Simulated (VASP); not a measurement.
**CdS (P6_3mc) under biaxial strain in the (0001) plane**

Wanted: the response of CdS to biaxial strain in the (0001) plane, as a table, with a fit that predicts a row left out.

Method: LDA; plane waves and PAW (Cd, S); cell typed or built by script, in the first sound run; inputs show where later runs differ, in VASP 6.6.1.

## 1. Set-up

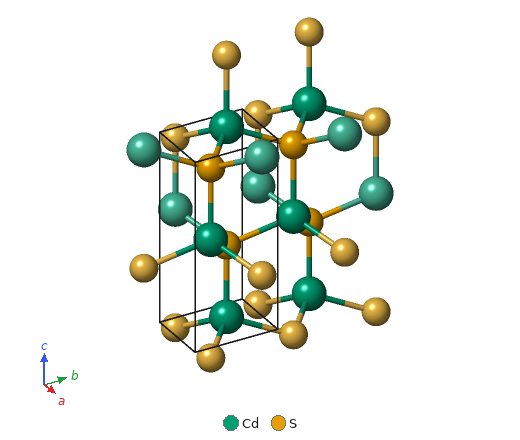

The starting structure, seen slightly off an axis (cadmium teal, sulfur orange). 1×2×1 cells are drawn. Some periodic images of atoms are drawn too.

As a file:

```
Cd S
1.0
     4.13600    0.00000    0.00000
    -2.06800    3.58188    0.00000
     0.00000    0.00000    6.71400
Cd S
2 2
Direct
  0.33333 0.66667 0.00000
  0.66667 0.33333 0.50000
  0.33333 0.66667 0.37700
  0.66667 0.33333 0.87700
```

## 2. Relax the crystal, LDA

The series starts from the cell that this level prefers, so that zero strain is near zero stress.

This step took 2 runs in a row; the last is shown.

Level: LDA; plane waves and PAW (Cd, S); cell typed or built by script.

INCAR

```
SYSTEM = CdS
PREC = Accurate
ENCUT = 450
EDIFF = 1E-07
NELM = 120
ISMEAR = 0
SIGMA = 0.02
LREAL = .FALSE.
ALGO = Normal
GGA = CA
NBANDS = 24
LASPH = .TRUE.
LORBIT = 11
LWAVE = .FALSE.
LCHARG = .FALSE.
KPAR = 16
IBRION = 2
NSW = 40
ISIF = 3
EDIFFG = -0.005
POTIM = 0.4
```

POSCAR

```
CdS
1.0
    4.0827800362      0.0000000000      0.0000000000
   -2.0413900181      3.5357912294      0.0000000000
    0.0000000000      0.0000000000      6.6517955801
Cd S
2 2
Direct
    0.3333333333      0.6666666667      0.0004020697
    0.6666666667      0.3333333333      0.5004020697
    0.3333333333      0.6666666667      0.3765979303
    0.6666666667      0.3333333333      0.8765979303
```

KPOINTS

```
Automatic mesh
0
Gamma
8 8 5
0 0 0
```

The projector-augmented-wave data sets are Cd and S (LDA family, release 64).

Launch:

```console
mpirun -np 16 vasp_std
```

Output:

```text
[banner, memory and clock lines left out]
running   16 mpi-ranks, on    1 nodes
[...]
|                                                                             |
|           W    W    AA    RRRRR   N    N  II  N    N   GGGG   !!!           |
|           W    W   A  A   R    R  NN   N  II  NN   N  G    G  !!!           |
|           W    W  A    A  R    R  N N  N  II  N N  N  G       !!!           |
|           W WW W  AAAAAA  RRRRR   N  N N  II  N  N N  G  GGG   !            |
|           WW  WW  A    A  R   R   N   NN  II  N   NN  G    G                |
|           W    W  A    A  R    R  N    N  II  N    N   GGGG   !!!           |
|                                                                             |
|     For optimal performance we recommend to set                             |
|       NCORE = 2 up to number-of-cores-per-socket                            |
|     NCORE specifies how many cores store one orbital (NPAR=cpu/NCORE).      |
|     This setting can greatly improve the performance of VASP for DFT.       |
[...]
DAV:  19    -0.148172913889E+02    0.11836E-04   -0.17769E-05  1624   0.183E-02    0.364E-02
DAV:  20    -0.148172898925E+02    0.14964E-05   -0.37610E-06  1720   0.846E-03    0.883E-03
DAV:  21    -0.148172898754E+02    0.17096E-07   -0.36550E-07  1592   0.297E-03
   1 F= -.14817290E+02 E0= -.14817290E+02  d E =-.148173E+02
[...]
N       E                     dE             d eps       ncg     rms          rms(c)
DAV:   1    -0.148174588782E+02   -0.16899E-03   -0.37287E-03  1568   0.641E-01    0.979E-02
DAV:   2    -0.148173115580E+02    0.14732E-03   -0.42941E-04  1648   0.260E-01    0.351E-02
DAV:   3    -0.148172985832E+02    0.12975E-04   -0.39266E-05  1712   0.538E-02    0.300E-02
DAV:   4    -0.148172966048E+02    0.19784E-05   -0.24522E-06  1512   0.125E-02    0.627E-03
DAV:   5    -0.148172962120E+02    0.39287E-06   -0.12567E-06  1736   0.138E-02    0.200E-03
DAV:   6    -0.148172962183E+02   -0.63246E-08   -0.11651E-07   832   0.318E-03
   2 F= -.14817296E+02 E0= -.14817296E+02  d E =-.634293E-05
 trial-energy change:   -0.000006  1 .order   -0.000007   -0.000018    0.000003
 step:   0.8076(harm=  0.8491)  dis= 0.00009  next Energy=   -14.817297 (dE=-0.665E-05)
 reached required accuracy - stopping structural energy minimisation
```

Elapsed: 6.8 s, on 16 MPI ranks of Intel Xeon 6975P-C (Granite Rapids), shared host; peak memory 3.4 GiB; 80 s of CPU time.

Lines that name or quote the potential files are left out of all logs, and their timing lines are given in words.

From OUTCAR (step 2):

```text
  Total        0.0038027      0.0038027      0.0083788      0.0000000     -0.0000000      0.0000000
  in kB        0.0634926      0.0634926      0.1398972      0.0000000     -0.0000000      0.0000000
  external PRESSURE =       0.0889608 kB  Pullay stress =       0.0000000 kB

 POSITION                                       TOTAL-FORCE (eV/Angst)
 -----------------------------------------------------------------------------------
     -0.00000      2.35669      0.00279         0.000000      0.000000      0.001407
      2.04095      1.17835      3.32783         0.000000      0.000000      0.001407
     -0.00000      2.35669      2.50429        -0.000000      0.000000     -0.001407
      2.04095      1.17835      5.82934        -0.000000     -0.000000     -0.001407
 -----------------------------------------------------------------------------------
    total drift:                               -0.000000      0.000000      0.000199

  FREE ENERGIE OF THE ION-ELECTRON SYSTEM (eV)
  ---------------------------------------------------
  free  energy   TOTEN  =       -14.8172962183 eV

  energy  without entropy=      -14.8172962183  energy(sigma->0) =      -14.81729622

 reached required accuracy - stopping structural energy minimisation

[... 3 further parts left out ...]
[key lines of the parts left out:]
E-fermi :   1.5672
```

This run gave:

```
energy(sigma→0) of the program : -14.8173 eV
stress, compression positive   : xx, yy, zz 0.01, 0.01, 0.01 GPa
volume                         : 95.959 Å³
ionic steps                    : 2
```

## 3. Strain along the normal, LDA

One member in full: the plane is strained by -0.5 %, and the strain along the normal is moved by secant steps until the normal stress is under 0.012 GPa or five steps are spent; the atoms relax at each step.

This step took 3 runs, each at a new trial strain with the atoms of the one before; the last is shown.

Level: LDA; plane waves and PAW (Cd, S); cell typed or built by script.

INCAR, as its differences from that of step 2:

```diff
@@ -15,7 +15,7 @@
 LCHARG = .FALSE.
-KPAR = 16
-IBRION = 2
-NSW = 40
-ISIF = 3
-EDIFFG = -0.005
-POTIM = 0.4
+KPAR = 4
+IBRION = 1
+NSW = 25
+ISIF = 2
+EDIFFG = -0.004
+POTIM = 0.3
```

POSCAR

```
CdS
1.0
    4.0614977070      0.0000000000      0.0000000000
   -2.0307488530      3.5173601920      0.0000000000
    0.0000000000      0.0000000000      6.6839498830
Cd S
2 2
Direct
    0.3333333333      0.6666666667      0.0016932266
    0.6666666667      0.3333333333      0.5016932266
    0.3333333333      0.6666666667      0.3753067734
    0.6666666667      0.3333333333      0.8753067734
```

KPOINTS is that of step 2.

Launch:

```console
mpirun -np 4 vasp_std
```

Output:

```text
[banner, memory and clock lines left out]
running    4 mpi-ranks, on    1 nodes
[...]
LDA part: xc-table for (Slater(with rela. corr.)+CA(PZ))
 , standard interpolation
 POSCAR, INCAR and KPOINTS ok, starting setup
[...]
entering main loop
       N       E                     dE             d eps       ncg     rms          rms(c)
DAV:   1     0.233860773349E+03    0.23386E+03   -0.16455E+04  1448   0.124E+03
DAV:   2    -0.380715934688E+01   -0.23767E+03   -0.23064E+03  1640   0.329E+02
DAV:   3    -0.157283011407E+02   -0.11921E+02   -0.11880E+02  1768   0.756E+01
DAV:   4    -0.158415379953E+02   -0.11324E+00   -0.11319E+00  1720   0.724E+00
[...]
DAV:  18    -0.148152279347E+02    0.16445E-05   -0.60365E-06  1536   0.122E-02    0.269E-03
DAV:  19    -0.148152280824E+02   -0.14767E-06   -0.72884E-07  1792   0.475E-03    0.929E-03
DAV:  20    -0.148152280039E+02    0.78433E-07   -0.60341E-08   904   0.140E-03
   1 F= -.14815228E+02 E0= -.14815228E+02  d E =-.148152E+02
 BRION: g(F)=  0.151E-05 g(S)=  0.000E+00
 reached required accuracy - stopping structural energy minimisation
```

The job ended after 11 s (4 MPI ranks; peak memory 0.72 GiB).

Parts of OUTCAR (step 3):

```text
  Total        0.2926376      0.2926376      0.0067031      0.0000000      0.0000000      0.0000000
  in kB        4.9102601      4.9102601      0.1124738      0.0000000      0.0000000      0.0000000
  external PRESSURE =       3.3109980 kB  Pullay stress =       0.0000000 kB

 POSITION                                       TOTAL-FORCE (eV/Angst)
 -----------------------------------------------------------------------------------
      0.00000      2.34491      0.01132         0.000000     -0.000000     -0.003616
      2.03075      1.17245      3.35329        -0.000000      0.000000     -0.003616
      0.00000      2.34491      2.50853         0.000000      0.000000      0.003616
      2.03075      1.17245      5.85051        -0.000000     -0.000000      0.003616
 -----------------------------------------------------------------------------------
    total drift:                               -0.000000      0.000000     -0.001159

  FREE ENERGIE OF THE ION-ELECTRON SYSTEM (eV)
  ---------------------------------------------------
  free  energy   TOTEN  =       -14.8152280039 eV

  energy  without entropy=      -14.8152280039  energy(sigma->0) =      -14.81522800

[... 2 parts as in an earlier step ...]

[... 2 further parts left out ...]
[key lines of the parts left out:]
E-fermi :   1.5961
```

Read from the output:

| Quantity | Value |
| --- | --- |
| energy(sigma→0) of the program | -14.8152 eV |
| stress, compression positive | xx, yy, zz 0.49, 0.49, 0.01 GPa |
| ionic steps | 1 |

## 4. Band edges, TB-mBJ with spin-orbit coupling

Short lines in KPOINTS_OPT sample the zone centre along and across the axis, for masses, and the other valleys.

Level: TB-mBJ, spin-orbit coupling; plane waves and PAW (Cd, S); cell typed or built by script.

INCAR

```
SYSTEM = CdS
PREC = Accurate
ENCUT = 450
EDIFF = 1E-06
NELM = 150
ISMEAR = 0
SIGMA = 0.02
LREAL = .FALSE.
ALGO = Normal
METAGGA = MBJ
LASPH = .TRUE.
LNONCOLLINEAR = .TRUE.
MAGMOM = 0 0 0 0 0 0 0 0 0 0 0 0
NBANDS = 46
GGA_COMPAT = .FALSE.
LSORBIT = .TRUE.
LWAVE = .FALSE.
LCHARG = .FALSE.
KPAR = 4
```

POSCAR is that of step 3.

KPOINTS

```
Automatic mesh
0
Gamma
7 7 4
0 0 0
```

KPOINTS_OPT

```
Line mode
6
Line-mode
Reciprocal
  0.00000000   0.00000000   0.00000000
  0.00000000   0.00000000   0.05318918

  0.00000000   0.00000000   0.00000000
 -0.03232037   0.01616019   0.00000000

  0.50000000   0.00000000   0.00000000
  0.50000000   0.00000000   0.50000000

  0.33333333   0.33333333   0.00000000
  0.33333333   0.33333333   0.50000000
```

Launch:

```console
mpirun -np 4 vasp_ncl
```

Output:

```text
[banner, memory and clock lines left out]
running    4 mpi-ranks, on    1 nodes
[...]
|                                                                             |
|               ----> ADVICE to this user running VASP <----                  |
|                                                                             |
|     You enforced a specific xc type in the INCAR file but a different       |
|     [... a line on the potential file left out ...]
|     I HOPE YOU KNOW WHAT YOU ARE DOING!                                     |
|                                                                             |

 LDA part: xc-table for (None), standard interpolation
 POSCAR, INCAR and KPOINTS ok, starting setup
[...]
entering main loop
       N       E                     dE             d eps       ncg     rms          rms(c)
DAV:   1     0.111365721887E+03    0.11137E+03   -0.16332E+04  2952   0.130E+03
DAV:   2    -0.137363822667E+03   -0.24873E+03   -0.24168E+03  3284   0.352E+02
DAV:   3    -0.152441348939E+03   -0.15078E+02   -0.14994E+02  3474   0.862E+01
DAV:   4    -0.152622179118E+03   -0.18083E+00   -0.18060E+00  3410   0.903E+00
[...]
DAV:  62    -0.148088485387E+03   -0.19223E-04   -0.54897E-11  1568   0.646E-05    0.973E-05
DAV:  63    -0.148088473988E+03    0.11399E-04   -0.46862E-11  1580   0.513E-05    0.326E-05
DAV:  64    -0.148088473642E+03    0.34571E-06   -0.22812E-11  1544   0.339E-05
   1 F= -.14808847E+03 E0= -.14808847E+03  d E =-.103487E-25  mag=     0.0000     0.0000    -0.0000
 Start KPOINTS_OPT (optional k-point list driver)
k-point batch [1-24\24]
       N       E                     dE             ncg
DAV:   1     0.304857136101E+04   -0.97870E+04     2216
DAV:   2    -0.292951436308E+04   -0.59781E+04     2480
DAV:   3    -0.325977742463E+04   -0.33026E+03     2564
DAV:   4    -0.326332470138E+04   -0.35473E+01     2506
DAV:   5    -0.326338575825E+04   -0.61057E-01     2566
DAV:   6    -0.326338736400E+04   -0.16057E-02     2554
DAV:   7    -0.326338741519E+04   -0.51195E-04     2300
DAV:   8    -0.326338741746E+04   -0.22694E-05     1854
DAV:   9    -0.326338741760E+04   -0.13567E-06     1476
```

Wall time 5.8 min (4 MPI ranks); peak memory 2.2 GiB.

OUTCAR, selected parts (step 4):

```text
  LATTYP: Found a hexagonal cell.
 ALAT       =     4.0614977070
 C/A-ratio  =     1.6456859920

 Subroutine GETGRP returns: Found 12 space group operations
 (whereof  6 operations were pure point group operations)

The static configuration has the point symmetry C_3v.
 The point group associated with its full space group is C_6v.

 Found     32 irreducible k-points:

   k-points           NKPTS =     32   k-points in BZ     NKDIM =     32   number of bands    NBANDS=     46

   dimension x,y,z NGX =    28 NGY =   28 NGZ =   48
   dimension x,y,z NGXF=    56 NGYF=   56 NGZF=   96

   ENCUT  =  450.0 eV  33.07 Ry    5.75 a.u.   7.03  7.03 11.56*2*pi/ulx,y,z

   NELECT =      36.0000    total number of electrons

 E-fermi :   2.1033

 k-point     1 :       0.0000    0.0000    0.0000
  band No.  band energies     occupation
    ...
     32       1.8735      1.00000
     33       1.9475      1.00000
     34       1.9475      1.00000
     35       1.9617      1.00000
     36       1.9617      1.00000
     37       4.7266      0.00000
     38       4.7266      0.00000
     39       6.2027      0.00000
     40       6.2027      0.00000
     41       9.3598      0.00000
    ...

 k-point     2 :       0.1429    0.0000    0.0000
  band No.  band energies     occupation
    ...
     32       1.2158      1.00000
     33       1.7250      1.00000
     34       1.7527      1.00000
     35       1.8099      1.00000
     36       1.8296      1.00000
     37       5.4388      0.00000
     38       5.4479      0.00000
     39       6.8189      0.00000
     40       6.8274      0.00000
     41       8.9744      0.00000
    ...

  Total      -74.2277233    -74.2277233    -74.6843022     -0.0000000     -0.0000000      0.0000000
  in kB    -1245.4906769  -1245.4906771  -1253.1517610     -0.0000002     -0.0000000      0.0000000
  external PRESSURE =   -1248.0443716 kB  Pullay stress =       0.0000000 kB

 POSITION                                       TOTAL-FORCE (eV/Angst)
 -----------------------------------------------------------------------------------
      0.00000      2.34491      0.01132        -0.000000      0.000000     -0.053644
      2.03075      1.17245      3.35329         0.000000     -0.000000     -0.053644
      0.00000      2.34491      2.50853         0.000000     -0.000000      0.053644
      2.03075      1.17245      5.85051        -0.000000      0.000000      0.053644
 -----------------------------------------------------------------------------------
    total drift:                               -0.000000      0.000000     -0.131177

  FREE ENERGIE OF THE ION-ELECTRON SYSTEM (eV)
  ---------------------------------------------------
  free  energy   TOTEN  =      -148.0884736418 eV

  energy  without entropy=     -148.0884736418  energy(sigma->0) =     -148.08847364

 Spin-Orbit-Coupling matrix elements
 Ion:    1  E_soc:     -0.0531603
 Ion:    2  E_soc:     -0.0531603
 Ion:    3  E_soc:     -0.0023256
 Ion:    4  E_soc:     -0.0023256

[... 1 part as in an earlier step ...]

[... 7 further parts left out ...]
```

## 5. Band edges, r2SCAN

Short lines in KPOINTS_OPT sample the zone centre along and across the axis, for masses, and the other valleys.

Level: r2SCAN; plane waves and PAW (Cd, S); cell typed or built by script.

INCAR

```
SYSTEM = CdS
PREC = Accurate
ENCUT = 450
EDIFF = 1E-06
NELM = 100
ISMEAR = 0
SIGMA = 0.02
LREAL = .FALSE.
ALGO = Normal
METAGGA = R2SCAN
LASPH = .TRUE.
NBANDS = 23
LWAVE = .FALSE.
LCHARG = .FALSE.
KPAR = 4
```

POSCAR is that of step 4.

KPOINTS is that of step 4.

KPOINTS_OPT is that of step 4.

Launch:

```console
mpirun -np 4 vasp_std
```

Output:

```text
[banner, memory and clock lines left out]
running    4 mpi-ranks, on    1 nodes
[...]
[... a notice as in an earlier step ...]

 LDA part: xc-table for (None), standard interpolation
 POSCAR, INCAR and KPOINTS ok, starting setup
[...]
entering main loop
       N       E                     dE             d eps       ncg     rms          rms(c)
DAV:   1    -0.561069295310E+03   -0.56107E+03   -0.16925E+04  1104   0.132E+03
DAV:   2    -0.803064490405E+03   -0.24200E+03   -0.23607E+03  1237   0.346E+02
DAV:   3    -0.815211867201E+03   -0.12147E+02   -0.12111E+02  1321   0.802E+01
DAV:   4    -0.815324153085E+03   -0.11229E+00   -0.11225E+00  1307   0.758E+00
[...]
DAV:  14    -0.805159298880E+03    0.21098E-04   -0.12248E-04  1188   0.148E-01    0.258E-02
DAV:  15    -0.805159299918E+03   -0.10380E-05   -0.27193E-06  1149   0.115E-02    0.184E-02
DAV:  16    -0.805159299644E+03    0.27371E-06   -0.17612E-07   643   0.442E-03
   1 F= -.80515930E+03 E0= -.80515930E+03  d E =-.976703E-17
 Start KPOINTS_OPT (optional k-point list driver)
k-point batch [1-24\24]
       N       E                     dE             ncg
DAV:   1     0.190714865877E+04   -0.11787E+05     1104
DAV:   2    -0.389830783289E+04   -0.58055E+04     1265
DAV:   3    -0.417359281443E+04   -0.27528E+03     1328
DAV:   4    -0.417601833989E+04   -0.24255E+01     1286
DAV:   5    -0.417606366554E+04   -0.45326E-01     1391
DAV:   6    -0.417606498577E+04   -0.13202E-02     1314
DAV:   7    -0.417606503430E+04   -0.48528E-04     1370
DAV:   8    -0.417606503624E+04   -0.19419E-05     1048
DAV:   9    -0.417606503638E+04   -0.13367E-06      972
```

It took 37 s on 4 MPI ranks; peak memory 0.89 GiB.

From OUTCAR (step 5):

```text
  Total        2.7117639      2.7117639      2.3997478      0.0000000      0.0000000     -0.0000000
  in kB       45.5015522     45.5015522     40.2661344      0.0000000      0.0000000     -0.0000000
  external PRESSURE =      43.7564130 kB  Pullay stress =       0.0000000 kB

 POSITION                                       TOTAL-FORCE (eV/Angst)
 -----------------------------------------------------------------------------------
      0.00000      2.34491      0.01132        -0.000000      0.000000      0.005412
      2.03075      1.17245      3.35329        -0.000000     -0.000000      0.005412
      0.00000      2.34491      2.50853         0.000000      0.000000     -0.005412
      2.03075      1.17245      5.85051         0.000000      0.000000     -0.005412
 -----------------------------------------------------------------------------------
    total drift:                                0.000000      0.000000      0.002911

  FREE ENERGIE OF THE ION-ELECTRON SYSTEM (eV)
  ---------------------------------------------------
  free  energy   TOTEN  =      -805.1592996440 eV

  energy  without entropy=     -805.1592996440  energy(sigma->0) =     -805.15929964

[... 1 part as in an earlier step ...]

[... 2 further parts left out ...]
[key lines of the parts left out:]
E-fermi :   1.5909
```

Read from the output:

| Property | Result |
| --- | --- |
| energy(sigma→0) of the program | -805.1593 eV |
| stress, compression positive | xx, yy, zz 4.55, 4.55, 4.03 GPa |

The run ends at a pressure of 4.38 GPa, with forces up to 0.0054 eV/Å.

[end of part 1 of 2]

[Lines on the potential files, build, host, timing and source positions are cut from VASP's logs without a mark.]

[Logs are printed without paths, hosts, clocks, repeated set-up lines and the standing remarks that a program may print on its own settings, such as how far it seeks lower states.]

[Hosts, paths, dates, database ids (printed as entryN), source tags and the programs' standing remarks are cut or masked in the printed files.]

[In band tables of VASP the shares of atoms and orbitals are scaled to a sum of 1 inside the atoms' spheres.]
